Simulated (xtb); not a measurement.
## Run report: Sn3O3F6, molecular dynamics (part 2 of 2)

Sn3O3F6 (cyclo-(F2SnO)3); GFN1-xTB (xtb 6.7.1 later snapshot). The starting geometry was optimised with GFN1-xTB. The settings are looser than a standard set-up, so the numbers are not reference values.

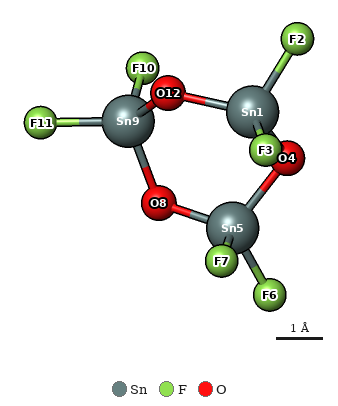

*The geometry at step 5 of the log (ball-and-stick view, seen at a tilt; atoms are numbered from 1 in the order of the input).*

## Log, continued
```
 ---------------------------------------------------------------------------
     1  50      2.703 --     2      0.733     3      0.732    12      0.678
                             4      0.677
     2   9      1.207 --     1      0.733     3      0.158    12      0.152
                             4      0.149
     3   9      1.205 --     1      0.732     2      0.158     4      0.153
                            12      0.149
     4   8      2.250 --     5      0.679     1      0.677     7      0.154
                             3      0.153     6      0.151     2      0.149
                            12      0.149     8      0.147
     5  50      2.712 --     6      0.734     7      0.730     8      0.681
                             4      0.679
     6   9      1.208 --     5      0.734     7      0.158     4      0.151
                             8      0.149
     7   9      1.196 --     5      0.730     6      0.158     4      0.154
                             8      0.148
     8   8      2.253 --     9      0.682     5      0.681     6      0.149
                            11      0.149    10      0.149     7      0.148
                             4      0.147    12      0.145
     9  50      2.715 --    11      0.734    10      0.728     8      0.682
                            12      0.679
    10   9      1.193 --     9      0.728    11      0.158    12      0.152
                             8      0.149
    11   9      1.206 --     9      0.734    10      0.158    12      0.151
                             8      0.149
    12   8      2.250 --     9      0.679     1      0.678     2      0.152
                            10      0.152    11      0.151     4      0.149
                             3      0.149     8      0.145
 ---------------------------------------------------------------------------

Topologies differ in total number of bonds
Writing topology from bond orders to xtbtopo.mol

 dipole moment from electron density (au)
     X       Y       Z
   0.0254   0.0901  -0.0134  total (Debye):    0.240

           -------------------------------------------------
          | TOTAL ENERGY              -52.420808031740 Eh   |
          | GRADIENT NORM               0.000043549955 Eh/α |
          | HOMO-LUMO GAP               4.032956969317 eV   |
           -------------------------------------------------
           -------------------------------------------------
          |               Molecular Dynamics                |
           -------------------------------------------------
 trajectories on xtb.trj or xtb.trj.<n>

 MD time /ps        :    0.20
 dt /fs             :    4.00
 SCC accuracy       :    2.00
 temperature /K     :  300.00
 max steps          :    50
 block length (av.) :  1250
 dumpstep(trj) /fs  :   20.00     5
 dumpstep(coords)/fs: 1000.00   250
 H atoms mass (amu) :     1
 # deg. of freedom  :    36
 SHAKE off
         time (ps)    <Epot>      Ekin   <T>   T     Etot       error
      0    0.00      0.00000   0.0342    0.    0.   -52.38661    0.0000
 average properties
 Epot               :  -51.380141154375146
 Epot (accurate SCC):  -52.406520250941362
 Ekin               :   1.4944392268063883E-002
 Etot               :  -51.365196762107082
 T                  :   262.17057150762969
 normal exit of md()

------------------------------------------------------------------------
------------------------------------------------------------------------
 total:
 *  cpu-time:     0 d,  0 h,  0 min,  0.859 sec
 * ratio c/w:     1.000 speedup
 SCF:
 *  cpu-time:     0 d,  0 h,  0 min,  0.018 sec
 * ratio c/w:     1.000 speedup
 MD:
 *  cpu-time:     0 d,  0 h,  0 min,  0.833 sec
 * ratio c/w:     1.000 speedup
```

## Standard error
```
normal termination of xtb
```

## Trajectory as extended XYZ (Å, eV, eV/Å), 10 frames, from step=0 to step=9
```
12
Properties=species:S:1:pos:R:3 step=0 time_fs=0.0 energy=-1426.44286
Sn   -0.3944   -1.7135   -0.2649
F    -1.7416   -2.4767   -1.2679
F     0.5698   -3.0507    0.5615
O    -1.2576   -0.6461    1.0616
Sn   -0.0991    0.7395    1.6711
F    -1.0683    1.8034    2.8268
F     1.3139   -0.0132    2.5865
O     0.6302    1.8515    0.3068
Sn    0.5316    1.0609   -1.4224
F    -1.1287    1.4245   -2.1387
F     1.8253    1.8428   -2.4821
O     0.8189   -0.8223   -1.4384
12
Properties=species:S:1:pos:R:3 step=1 time_fs=20.0 energy=-1426.14985
Sn   -0.4038   -1.7263   -0.2297
F    -1.6574   -2.5904   -1.1947
F     0.5117   -3.1099    0.6296
O    -1.3418   -0.5929    1.1163
Sn   -0.1128    0.7222    1.6261
F    -0.9480    1.7108    2.9400
F     1.2400   -0.0773    2.6475
O     0.5044    1.9774    0.2471
Sn    0.5601    1.0609   -1.4064
F    -1.0511    1.5436   -2.2304
F     1.8498    1.9707   -2.5703
O     0.7029   -0.8887   -1.5522
12
Properties=species:S:1:pos:R:3 step=2 time_fs=40.0 energy=-1426.06032
Sn   -0.4004   -1.7250   -0.1834
F    -1.6620   -2.7480   -1.1767
F     0.4579   -3.1124    0.6778
O    -1.3755   -0.6747    1.0213
Sn   -0.1091    0.7251    1.5945
F    -0.8354    1.6399    3.0490
F     1.1587   -0.1136    2.6393
O     0.3771    2.0157    0.3118
Sn    0.5944    1.0796   -1.4319
F    -0.9581    1.6431   -2.3026
F     1.7560    2.0068   -2.5386
O     0.5892   -0.8578   -1.5931
12
Properties=species:S:1:pos:R:3 step=3 time_fs=60.0 energy=-1426.01361
Sn   -0.4124   -1.7492   -0.1687
F    -1.6025   -2.8342   -1.1025
F     0.4456   -3.0990    0.7400
O    -1.3601   -0.6157    0.9975
Sn   -0.1242    0.7277    1.5901
F    -0.7437    1.5747    3.1122
F     1.1284   -0.1757    2.5863
O     0.3264    1.9614    0.2508
Sn    0.6061    1.0989   -1.4575
F    -0.8604    1.7177   -2.3529
F     1.7285    2.0370   -2.4976
O     0.5274   -0.7327   -1.5570
12
Properties=species:S:1:pos:R:3 step=4 time_fs=80.0 energy=-1425.99805
Sn   -0.4271   -1.7770   -0.1784
F    -1.5414   -2.8931   -1.0279
F     0.4828   -3.0720    0.8177
O    -1.3839   -0.5287    1.0080
Sn   -0.1447    0.7335    1.6087
F    -0.6968    1.5459    3.1498
F     1.1630   -0.2678    2.4860
O     0.3548    1.8982    0.1777
Sn    0.5895    1.1301   -1.4752
F    -0.8268    1.7826   -2.4176
F     1.8553    2.1046   -2.5011
O     0.5026   -0.8003   -1.4542
12
Properties=species:S:1:pos:R:3 step=5 time_fs=100.0 energy=-1426.16385
Sn   -0.4401   -1.7910   -0.1582
F    -1.5868   -3.0168   -1.0300
F     0.5229   -2.9820    0.8710
O    -1.4297   -0.5753    0.9325
Sn   -0.1529    0.7302    1.6389
F    -0.6984    1.5811    3.2042
F     1.2075   -0.3348    2.3197
O     0.4205    1.9271    0.2963
Sn    0.5785    1.1542   -1.5169
F    -0.8711    1.8397   -2.5185
F     1.9701    2.0899   -2.4323
O     0.5934   -0.8065   -1.4525
12
Properties=species:S:1:pos:R:3 step=6 time_fs=120.0 energy=-1425.98923
Sn   -0.4589   -1.8018   -0.1466
F    -1.5981   -3.0742   -1.0109
F     0.5913   -2.8839    0.9273
O    -1.4544   -0.5680    0.9006
Sn   -0.1641    0.7125    1.6685
F    -0.7165    1.6234    3.2260
F     1.2567   -0.3840    2.1286
O     0.5085    1.9443    0.3338
Sn    0.5624    1.1724   -1.5499
F    -0.8890    1.8580   -2.5853
F     2.0408    2.0039   -2.3044
O     0.7051   -0.7148   -1.4800
12
Properties=species:S:1:pos:R:3 step=7 time_fs=140.0 energy=-1426.06454
Sn   -0.4614   -1.7922   -0.1681
F    -1.5528   -3.0498   -0.9580
F     0.6765   -2.7993    0.9792
O    -1.4872   -0.4999    0.9306
Sn   -0.1701    0.7030    1.6767
F    -0.7325    1.6349    3.1924
F     1.3084   -0.4291    1.9525
O     0.5306    1.8278    0.2730
Sn    0.5304    1.1930   -1.5471
F    -0.8449    1.8319   -2.5943
F     2.1257    1.9076   -2.1824
O     0.6646   -0.7636   -1.3807
12
Properties=species:S:1:pos:R:3 step=8 time_fs=160.0 energy=-1425.99668
Sn   -0.4415   -1.7550   -0.1715
F    -1.5399   -3.0406   -0.9323
F     0.6906   -2.6889    0.9510
O    -1.4829   -0.4850    0.9449
Sn   -0.1643    0.6829    1.6615
F    -0.7470    1.6400    3.1403
F     1.3177   -0.4191    1.8106
O     0.4884    1.7491    0.2343
Sn    0.5077    1.1832   -1.5122
F    -0.8308    1.8085   -2.6197
F     2.1933    1.7973   -2.0795
O     0.5583   -0.7546   -1.3363
12
Properties=species:S:1:pos:R:3 step=9 time_fs=180.0 energy=-1426.11004
Sn   -0.4331   -1.7063   -0.1502
F    -1.5330   -3.0176   -0.9146
F     0.6918   -2.6298    0.8996
O    -1.4687   -0.5542    0.9378
Sn   -0.1575    0.6519    1.6350
F    -0.7550    1.6430    3.0811
F     1.3354   -0.3757    1.7324
O     0.4154    1.8852    0.3290
Sn    0.5019    1.1515   -1.4781
F    -0.8287    1.7851   -2.6489
F     2.1881    1.6583   -1.9862
O     0.5294   -0.6775   -1.5103
```

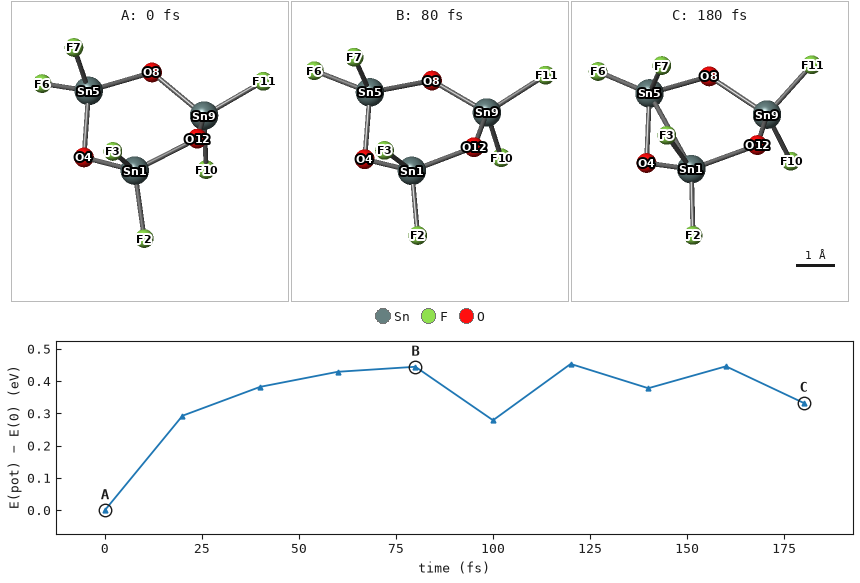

*Frames of the molecular dynamics (ball-and-stick, seen at a tilt) above the curves, on which the letters mark them.*

The trajectory kept here has 10 frames over 180 fs. The potential energy ends 0.333 eV above its first value. After an unweighted best fit of the last frame on the first, the root-mean-square displacement is 0.50 Å, and F7 has moved furthest (0.92 Å).

This output came from the following input.

## Input (start.xyz)
```
12

Sn    -0.394440    -1.713471    -0.264914
F     -1.741614    -2.476726    -1.267871
F      0.569852    -3.050748     0.561536
O     -1.257576    -0.646100     1.061562
Sn    -0.099085     0.739525     1.671123
F     -1.068322     1.803397     2.826783
F      1.313879    -0.013206     2.586543
O      0.630192     1.851512     0.306809
Sn     0.531639     1.060933    -1.422346
F     -1.128735     1.424458    -2.138675
F      1.825331     1.842747    -2.482120
O      0.818879    -0.822312    -1.438421
```

## File xtb.inp
```
$md
   temp=300
   time=0.2
   step=4
   dump=20
   hmass=1
   shake=0
   nvt=false
$end
```

Launch command:
```bash
xtb start.xyz --gfn1 --md --chrg 0 -u 0 --input xtb.inp --parallel 1 | tee xtb.out
```

## Key numbers

```tsv
quantity	value
outcome	finished
trajectory	10 frames kept, 180 fs
electrons treated	72
potential energy (first step)	−52.420808 hartree
dispersion energy (first step)	−0.006168 hartree
basis functions (first step)	66
hardware	1 thread of Arm Neoverse V1, 24 GiB of memory available, shared host
wall time	0.87 s
peak memory	0.075 GiB
```

## Remarks

Settings noted for this run: method = gfn1-xtb; task = md; geo = {"prev": "A"}; x = {"md_temperature": 300, "md_time": 0.2, "time_step": 4, "md_dump": 20, "hydrogen_mass": 1, "shake": 0, "nvt": "false"}. These settings are looser than, or depart from, a standard set-up, so the numbers are not reference values for this system. So short a trajectory is not equilibrated.
